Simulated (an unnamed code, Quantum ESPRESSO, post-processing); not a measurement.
# Gate doping of W2COS MXene, 1 layer, part 6 of 9

How rigid are the bands of W2COS MXene, 1 layer under field-effect doping?

Quantum ESPRESSO 7.5; plane-wave DFT, PBE, GBRV ultrasoft pseudopotentials; geometry by the unnamed code with PAW datasets.

So far. Step 8 (Valence density): The density integrates to 44.034 electrons, as the 44.03 of the input ask. Step 14 (Band structure: charge 0.0338 e against a gate): By band count these two levels touch or overlap: there is no gap, and they are no band edges.

## 16. Self-consistent run: charge -0.0846 e against a gate

g3.in reads:

```
&control
  prefix = 'g3'
  outdir = './out'
  pseudo_dir = './pseudo'
  calculation = 'scf'
  tprnfor = .true.
  tefield = .true.
  dipfield = .true.
  gate = .true.
/
&system
  ibrav = 0
  nat = 5
  ntyp = 4
  ecutwfc = 40
  ecutrho = 200
  occupations = 'smearing'
  smearing = 'fd'
  degauss = 0.004
  edir = 3
  emaxpos = 0.20032
  eopreg = 0.01
  eamp = 0.0
  zgate = 0.21232
  block = .true.
  block_1 = 0.139106
  block_2 = 0.285534
  block_height = 2.0
  tot_charge = -0.0846
  nbnd = 28
/
&electrons
  conv_thr = 1e-07
  mixing_beta = 0.4
  electron_maxstep = 120
  mixing_mode = 'local-TF'
  startingpot = 'file'
/
ATOMIC_SPECIES
  S   32.0600  s_pbe_v1.4.uspp.F.UPF
  W   183.8400  w_pbe_v1.2.uspp.F.UPF
  C   12.0110  c_pbe_v1.2.uspp.F.UPF
  O   15.9990  o_pbe_v1.2.uspp.F.UPF
CELL_PARAMETERS angstrom
  3.18072057609168 -0.00000000000000 0.00000000000000
  -1.59036028804584 2.75458482123527 0.00000000000000
  0.00000000000000 0.00000000000000 27.31723824040000
ATOMIC_POSITIONS crystal
  S   0.333333333333 0.666666666667 0.410308634172
  W   0.666666666667 0.333333333333 0.470740074614
  C   0.000000000000 0.000000000000 0.511661961076
  W   0.333333333333 0.666666666667 0.550775522765
  O   0.666666666667 0.333333333333 0.591263659373
K_POINTS automatic
  12 12 1 0 0 0
```

Command:

```bash
cp -r out/g2.save out/g3.save
OMP_NUM_THREADS=1 mpirun -n 4 pw.x -nk 4 -in g3.in > g3.out
```

What it wrote:

```text
[banner, memory and clock lines left out]
Program PWSCF v.7.5 starts
[...]
Message from routine setup:
[...]
number of electrons       =        44.08
     number of Kohn-Sham states=           28
     kinetic-energy cutoff     =      40.0000  Ry
     charge density cutoff     =     200.0000  Ry
[...]
number of k points=    19  Fermi-Dirac smearing, width (Ry)=  0.0040
[...]
Dense  grid:    77303 G-vectors     FFT dimensions: (  27,  27, 240)
[...]
The initial density is read from file :
[...]
negative rho (up, down):  1.366E-01 0.000E+00
[...]
Starting wfcs are   38 randomized atomic wfcs
[...]
negative rho (up, down):  1.679E-01 0.000E+00
[...]
estimated scf accuracy    <      13.13417536 Ry
[...]
negative rho (up, down):  1.669E-01 0.000E+00
[...]
estimated scf accuracy    <       1.73761316 Ry
[...]
negative rho (up, down):  1.641E-01 0.000E+00
[...]
estimated scf accuracy    <       0.10889704 Ry
[...]
negative rho (up, down):  1.572E-01 0.000E+00
[...]
estimated scf accuracy    <       0.04273889 Ry
[...]
negative rho (up, down):  1.575E-01 0.000E+00
[...]
estimated scf accuracy    <       0.11571819 Ry
[...]
negative rho (up, down):  1.542E-01 0.000E+00
[...]
estimated scf accuracy    <       0.02711229 Ry
[...]
negative rho (up, down):  1.529E-01 0.000E+00
[...]
estimated scf accuracy    <       0.00919291 Ry
[...]
negative rho (up, down):  1.459E-01 0.000E+00
[...]
estimated scf accuracy    <       0.00715936 Ry
[...]
negative rho (up, down):  1.440E-01 0.000E+00
[...]
estimated scf accuracy    <       0.00865931 Ry
[...]
negative rho (up, down):  1.434E-01 0.000E+00
[...]
estimated scf accuracy    <       0.00683362 Ry
[...]
negative rho (up, down):  1.405E-01 0.000E+00
[...]
estimated scf accuracy    <       0.00427155 Ry
[...]
negative rho (up, down):  1.385E-01 0.000E+00
[...]
estimated scf accuracy    <       0.00212563 Ry
[...]
negative rho (up, down):  1.382E-01 0.000E+00
[...]
estimated scf accuracy    <       0.00012078 Ry
[...]
negative rho (up, down):  1.380E-01 0.000E+00
[...]
estimated scf accuracy    <       0.00004573 Ry
[...]
negative rho (up, down):  1.374E-01 0.000E+00
[...]
estimated scf accuracy    <       0.00003404 Ry
[...]
negative rho (up, down):  1.369E-01 0.000E+00
[...]
estimated scf accuracy    <       0.00004949 Ry
[...]
negative rho (up, down):  1.365E-01 0.000E+00
[...]
estimated scf accuracy    <       0.00000942 Ry
[...]
negative rho (up, down):  1.363E-01 0.000E+00
[...]
estimated scf accuracy    <       0.00000247 Ry
[...]
negative rho (up, down):  1.362E-01 0.000E+00
[...]
estimated scf accuracy    <       0.00000064 Ry
[...]
negative rho (up, down):  1.362E-01 0.000E+00
[...]
Total length         51.1059 bohr
[...]
estimated scf accuracy    <       0.00000013 Ry
[...]
negative rho (up, down):  1.362E-01 0.000E+00
[...]
Computed dipole along edir(3) :
[...]
Dipole               -0.7723 Ry au,         -1.9629 Debye
        Dipole field         -0.0060 Ry au,
        Potential amp.        0.6141 Ry
        Total length         51.1059 bohr
[...]
the Fermi energy is     0.8788 ev
!    total energy              =    -399.07311877 Ry
     estimated scf accuracy    <       0.00000006 Ry
     smearing contrib. (-TS)   =      -0.00127693 Ry
     internal energy E=F+TS    =    -399.07184184 Ry
[...]
one-electron contribution =   -4263.60666488 Ry
     hartree contribution      =    2133.03233413 Ry
     xc contribution           =    -101.93156559 Ry
     ewald contribution        =    1849.22837751 Ry
     electric field correction =       0.00464019 Ry
     gate field correction     =     -15.79896320 Ry
     convergence has been achieved in  21 iterations
     negative rho (up, down):  1.362E-01 0.000E+00
[...]
Total force =     0.010320     Total SCF correction =     0.001085
[...]
```

Read from the output:

```
Fermi energy : 0.8788 eV
```

## 17. Density by pp.x

g3.rho.in reads:

```
&inputpp
  prefix = 'g3'
  outdir = './out'
  filplot = 'g3.rho.dat'
  plot_num = 0
/
```

Command:

```bash
OMP_NUM_THREADS=1 mpirun -n 4 pp.x -in g3.rho.in > g3.rho.out
```

Read from the output:

* electrons by integration: 44.08 e

## 18. Potential by pp.x

g3.pot.in reads:

```
&inputpp
  prefix = 'g3'
  outdir = './out'
  filplot = 'g3.pot.dat'
  plot_num = 11
/
```

Command:

```bash
OMP_NUM_THREADS=1 mpirun -n 4 pp.x -in g3.pot.in > g3.pot.out
```

Each curve counts from the Fermi level of its own run.

The potential energy (3.9×10¹³ electrons per cm²) oscillates, so the rows of the table below give means over windows of 2.5 Å about each position, cut where the curve ends. Its maxima inside the range that stand out by 2 % of the span (Å: eV): 4.9: 33.0, 7.5: 30.2, 12.0: -6.14, 13.5: -11.4. Its minima: 5.8: 29.0, 11.3: -14.1, 12.9: -13.7, 15.0: -13.9.

The runs together. Potential energy against z; means over each step:

```csv
z (Å),3.9×10¹³ electrons per cm² (eV),3.9×10¹³ holes per cm² (eV),9.7×10¹³ electrons per cm² (eV)
0.0,5.74,5.79,5.73
2.5,5.74,5.79,5.73
5.0,30.0,31.5,28.8
7.5,18.4,22.3,15.7
10.0,-0.178,0.641,-0.709
12.5,-11.0,-10.9,-11.0
15.0,-11.9,-11.9,-11.9
17.5,3.88,3.93,3.87
20.0,5.74,5.78,5.72
22.5,5.74,5.79,5.73
25.0,5.74,5.79,5.73
```

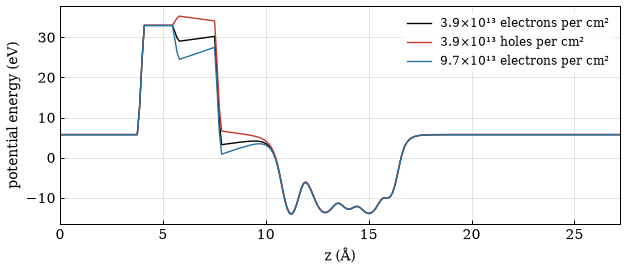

Potential energy, plotted against z.

## 19. Bands along a path: charge -0.0846 e against a gate

g3.bands.in reads:

```
&control
  prefix = 'g3.bands'
  outdir = './out'
  pseudo_dir = './pseudo'
  calculation = 'bands'
  tefield = .true.
  dipfield = .true.
  gate = .true.
/
&system
  ibrav = 0
  nat = 5
  ntyp = 4
  ecutwfc = 40
  ecutrho = 200
  occupations = 'smearing'
  smearing = 'fd'
  degauss = 0.004
  edir = 3
  emaxpos = 0.20032
  eopreg = 0.01
  eamp = 0.0
  zgate = 0.21232
  block = .true.
  block_1 = 0.139106
  block_2 = 0.285534
  block_height = 2.0
  tot_charge = -0.0846
  nbnd = 28
/
&electrons
  conv_thr = 1e-07
  mixing_beta = 0.4
  electron_maxstep = 120
  mixing_mode = 'local-TF'
/
ATOMIC_SPECIES
  S   32.0600  s_pbe_v1.4.uspp.F.UPF
  W   183.8400  w_pbe_v1.2.uspp.F.UPF
  C   12.0110  c_pbe_v1.2.uspp.F.UPF
  O   15.9990  o_pbe_v1.2.uspp.F.UPF
CELL_PARAMETERS angstrom
  3.18072057609168 -0.00000000000000 0.00000000000000
  -1.59036028804584 2.75458482123527 0.00000000000000
  0.00000000000000 0.00000000000000 27.31723824040000
ATOMIC_POSITIONS crystal
  S   0.333333333333 0.666666666667 0.410308634172
  W   0.666666666667 0.333333333333 0.470740074614
  C   0.000000000000 0.000000000000 0.511661961076
  W   0.333333333333 0.666666666667 0.550775522765
  O   0.666666666667 0.333333333333 0.591263659373
K_POINTS crystal_b
4
  0.0000000000 0.0000000000 0.0000000000 14
  0.5000000000 0.0000000000 0.0000000000 14
  0.3333333333 0.3333333333 0.0000000000 14
  0.0000000000 0.0000000000 0.0000000000 1
```

Command:

```bash
cp -r out/g3.save out/g3.bands.save
cp out/g3.xml out/g3.bands.xml
OMP_NUM_THREADS=1 mpirun -n 4 pw.x -nk 4 -in g3.bands.in > g3.bands.out
```

What it wrote:

```text
[banner, memory and clock lines left out]
Program PWSCF v.7.5 starts
[citation notice left out]

[...]
Message from routine setup:
[...]
bravais-lattice index     =            0
     lattice parameter (alat)  =       6.0107  a.u.
     unit-cell volume          =    1615.1582 (a.u.)^3
     number of atoms/cell      =            5
     number of atomic types    =            4
     number of electrons       =        44.08
     number of Kohn-Sham states=           28
     kinetic-energy cutoff     =      40.0000  Ry
     charge density cutoff     =     200.0000  Ry
     Exchange-correlation= SLA  PW   PBE  PBE
                           (   1   4   3   4   0   0   0)

[...]
PseudoPot. # 1 for S  read from file:
     ./pseudo/s_pbe_v1.4.uspp.F.UPF
     Pseudo is Ultrasoft + core correction, Zval =  6.0
     Generated by new atomic code, or converted to UPF format
     Using radial grid of  907 points,  6 beta functions with:
                l(1) =   0
                l(2) =   0
                l(3) =   1
                l(4) =   1
                l(5) =   2
                l(6) =   2
     Q(r) pseudized with  8 coefficients,  rinner =    1.300   1.300   1.300
                                                       1.300   1.300

     PseudoPot. # 2 for W  read from file:
     ./pseudo/w_pbe_v1.2.uspp.F.UPF
     Pseudo is Ultrasoft + core correction, Zval = 14.0
     Generated by new atomic code, or converted to UPF format
     Using radial grid of  923 points,  8 beta functions with:
                l(1) =   0
                l(2) =   0
                l(3) =   0
                l(4) =   1
                l(5) =   1
                l(6) =   2
                l(7) =   2
                l(8) =   3
     Q(r) pseudized with  6 coefficients,  rinner =    1.350   1.350   1.350
                                                       1.350   1.350   1.350
                                                       1.350

     PseudoPot. # 3 for C  read from file:
     ./pseudo/c_pbe_v1.2.uspp.F.UPF
     Pseudo is Ultrasoft + core correction, Zval =  4.0
     Generated by new atomic code, or converted to UPF format
     Using radial grid of  721 points,  4 beta functions with:
                l(1) =   0
                l(2) =   0
                l(3) =   1
                l(4) =   1
     Q(r) pseudized with  8 coefficients,  rinner =    1.100   1.100   1.100

     PseudoPot. # 4 for O  read from file:
     ./pseudo/o_pbe_v1.2.uspp.F.UPF
     Pseudo is Ultrasoft + core correction, Zval =  6.0
     Generated by new atomic code, or converted to UPF format
     Using radial grid of  737 points,  5 beta functions with:
                l(1) =   0
                l(2) =   0
                l(3) =   1
                l(4) =   1
                l(5) =   2
     Q(r) pseudized with  8 coefficients,  rinner =    0.900   0.900   0.900
                                                       0.900   0.900

     atomic species   valence    mass     pseudopotential
     S                 6.00    32.06000     S ( 1.00)
     W                14.00   183.84000     W ( 1.00)
     C                 4.00    12.01100     C ( 1.00)
     O                 6.00    15.99900     O ( 1.00)

      6 Sym. Ops. (no inversion) found

                                    s                        frac. trans.

      isym =  1     identity

 cryst.   s( 1) = (     1          0          0      )
                  (     0          1          0      )
                  (     0          0          1      )

 cart.    s( 1) = (  1.0000000  0.0000000  0.0000000 )
                  (  0.0000000  1.0000000  0.0000000 )
                  (  0.0000000  0.0000000  1.0000000 )

      isym =  2     120 deg rotation - cryst. axis [0,0,1]

 cryst.   s( 2) = (     0          1          0      )
                  (    -1         -1          0      )
                  (     0          0          1      )

 cart.    s( 2) = ( -0.5000000 -0.8660254  0.0000000 )
                  (  0.8660254 -0.5000000  0.0000000 )
                  (  0.0000000  0.0000000  1.0000000 )

      isym =  3     120 deg rotation - cryst. axis [0,0,-1]

 cryst.   s( 3) = (    -1         -1          0      )
                  (     1          0          0      )
                  (     0          0          1      )

 cart.    s( 3) = ( -0.5000000  0.8660254  0.0000000 )
                  ( -0.8660254 -0.5000000  0.0000000 )
                  (  0.0000000  0.0000000  1.0000000 )

      isym =  4     inv. 180 deg rotation - cart. axis [1,0,0]

 cryst.   s( 4) = (    -1          0          0      )
                  (     1          1          0      )
                  (     0          0          1      )

 cart.    s( 4) = ( -1.0000000  0.0000000  0.0000000 )
                  (  0.0000000  1.0000000  0.0000000 )
                  (  0.0000000  0.0000000  1.0000000 )

      isym =  5     inv. 180 deg rotation - cryst. axis [0,1,0]

 cryst.   s( 5) = (     1          1          0      )
                  (     0         -1          0      )
                  (     0          0          1      )

 cart.    s( 5) = (  0.5000000  0.8660254  0.0000000 )
                  (  0.8660254 -0.5000000  0.0000000 )
                  (  0.0000000  0.0000000  1.0000000 )

      isym =  6     inv. 180 deg rotation - cryst. axis [1,1,0]

 cryst.   s( 6) = (     0         -1          0      )
                  (    -1          0          0      )
                  (     0          0          1      )

 cart.    s( 6) = (  0.5000000 -0.8660254  0.0000000 )
                  ( -0.8660254 -0.5000000  0.0000000 )
                  (  0.0000000  0.0000000  1.0000000 )

[...]
number of k points=    43  Fermi-Dirac smearing, width (Ry)=  0.0040
[...]
Dense  grid:    77303 G-vectors     FFT dimensions: (  27,  27, 240)

     Smooth grid:    55083 G-vectors     FFT dimensions: (  25,  25, 216)

     Adding charged plate to compensate the charge of the system - add_gatefield
     see PRB 89, 245406 (2014), works only for 2D systems perpendicular to z
                                i.e. 3rd lattice vector is (0,0,c)

        prefactor of the potential in [Ha a.u.]:    -0.016989
               position of the gate within cell:     0.21232
         ion-gate + gate-gate contribution to the total energy:   -15.798963
                         gate-gate contribution:     0.012366

        Adding potential to prevent charge spilling into region of the gate
        Potential is linearly increased and decreased within the first/last eopreg of block_size
        block_size =  0.14643 in units of unit cell length
        block_height =  2.00000 in Ry

     The potential is recalculated from file :
     ./out/g3.bands.save/charge-density

     negative rho (up, down):  1.362E-01 0.000E+00

     Adding external electric field

     Computed dipole along edir(3) :
        Elec. dipole         -3.4956 Ry au,         -8.8850 Debye
        Ion. dipole          -3.5016 Ry au,         -8.9003 Debye
        Dipole               -0.7723 Ry au,         -1.9629 Debye
        Dipole field         -0.0060 Ry au,

        Potential amp.        0.6141 Ry
        Total length         51.1059 bohr

     Starting wfcs are   38 randomized atomic wfcs

     Band Structure Calculation
     Davidson diagonalization with overlap

     Computing kpt #:     1  of    11 on this pool

     Computing kpt #:     2  of    11 on this pool

     Computing kpt #:     3  of    11 on this pool

     Computing kpt #:     4  of    11 on this pool

     Computing kpt #:     5  of    11 on this pool

     Computing kpt #:     6  of    11 on this pool

     Computing kpt #:     7  of    11 on this pool

     Computing kpt #:     8  of    11 on this pool

     Computing kpt #:     9  of    11 on this pool

     Computing kpt #:    10  of    11 on this pool

     Computing kpt #:    11  of    11 on this pool

     ethr =  2.27E-10,  avg # of iterations = 53.7

     End of band structure calculation

          k = 0.0000 0.0000 0.0000 (  6799 PWs)   bands (ev):

   -74.9270 -74.4425 -39.3258 -38.9753 -38.9753 -38.6117 -38.5466 -38.5466
   -18.6242 -14.5005 -12.4257  -7.7116  -6.3110  -6.3110  -3.9806  -3.6410
    -3.6410  -2.2440  -1.7581  -1.7581  -0.5001  -0.5001  -0.2142   1.4822
     1.4822   1.9275   2.9329   2.9329

          k = 0.0357 0.0206 0.0000 (  6791 PWs)   bands (ev):

   -74.9267 -74.4423 -39.3245 -38.9810 -38.9765 -38.6114 -38.5501 -38.5473
   -18.6158 -14.4797 -12.4273  -7.6873  -6.3197  -6.2947  -3.9714  -3.7074
    -3.6434  -2.2118  -1.8303  -1.8024  -0.6510  -0.4528  -0.0718   1.4945
     1.5041   1.9854   2.8810   2.9373

[...]
```

This step gave:

| Item | Value |
| --- | --- |
| valence top, on the run's zero | 1.237 eV |
| conduction bottom, on the run's zero | -0.2142 eV |

Band numbers count within the set of bands kept for display. The electronic bands at the labelled points (eV, zero at the Fermi level; # counts the bands kept):

```csv
point,#8,#9,#10,#11,#12,#13,#14,#15
Γ,-2.64,-2.64,-1.38,-1.38,-1.09,0.60,0.60,1.05
M,-3.58,-2.85,-2.60,0.36,0.53,1.35,1.53,1.81
K,-4.56,-4.55,-0.97,-0.73,-0.38,1.31,1.88,2.13
Γ,-2.64,-2.64,-1.38,-1.38,-1.09,0.60,0.60,1.05
```

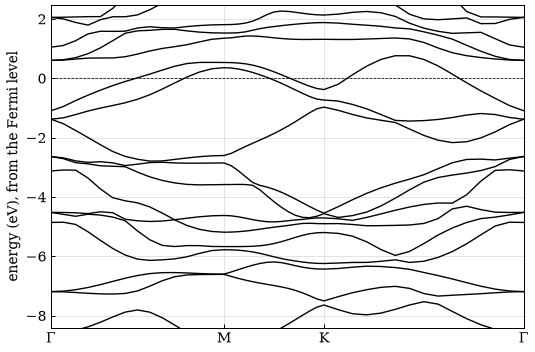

Electronic bands along the path.

By band count these two levels touch or overlap: there is no gap, and they are no band edges.

## 20. Induced charge

The planar mean oscillates, so the rows of the table below give means over windows of 1.14 Å about each position, cut where the curve ends. Its maxima inside the range that stand out by 2 % of the span (Å: e/Å³): 10.2: 0.00629, 12.9: 0.00205, 13.9: 3.9e-4, 15.0: 4.6e-4, 15.8: 8.8e-5. Its minima: 12.2: -0.00165, 13.3: -2.5e-4, 14.6: -3.8e-4, 15.5: -8.7e-5, 16.2: -2.6e-4.

Table of planar mean by z; means over each step:

| z (Å) | planar mean (e/Å³) |
| --- | --- |
| 5.13 | -4.7e-8 |
| 6.27 | -1.0e-6 |
| 7.41 | 1.4e-5 |
| 8.55 | 6.9e-4 |
| 9.69 | 0.00421 |
| 10.83 | 0.00327 |
| 11.97 | -4.0e-4 |
| 13.11 | 6.4e-4 |
| 14.25 | -7.6e-6 |
| 15.39 | 1.2e-4 |
| 16.53 | -6.9e-5 |
| 17.67 | 3.4e-6 |
| 18.81 | 1.5e-7 |

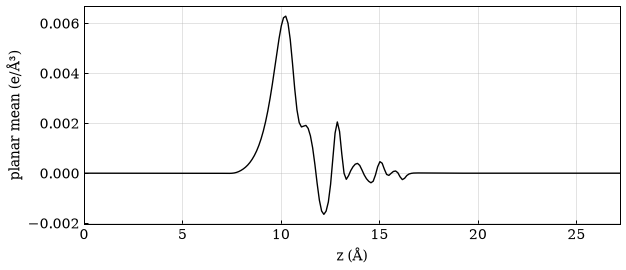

Planar mean, plotted against z.

Table of running integral, electrons below z by z:

```
z (Å)  running integral, electrons below z (e/Å²)
    6                                     -1.5e-7
    8                                      2.5e-5
   10                                     0.00434
   12                                     0.00949
   14                                     0.00973
   16                                     0.00972
   18                                     0.00966
   20                                     0.00966
   22                                     0.00966
   24                                     0.00966
   26                                     0.00966
```

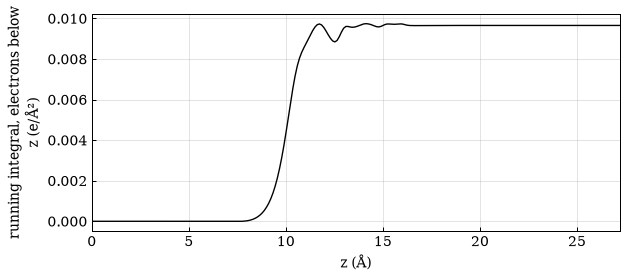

Running integral, electrons below z, plotted against z.

(Part 6 of 9 ends here.)

[Logs are printed without paths, hosts, clocks, repeated set-up lines and the standing remarks that a program may print on its own settings, such as how far it seeks lower states.]

[Hosts, paths, dates, database ids (printed as entryN), source tags and the programs' standing remarks are cut or masked in the printed files.]

[Maps of the electrostatic potential energy from the unnamed code leave out the sawtooth potential of an applied field or a dipole correction, so their vacuum need not be flat; planar profiles and work functions include it.]
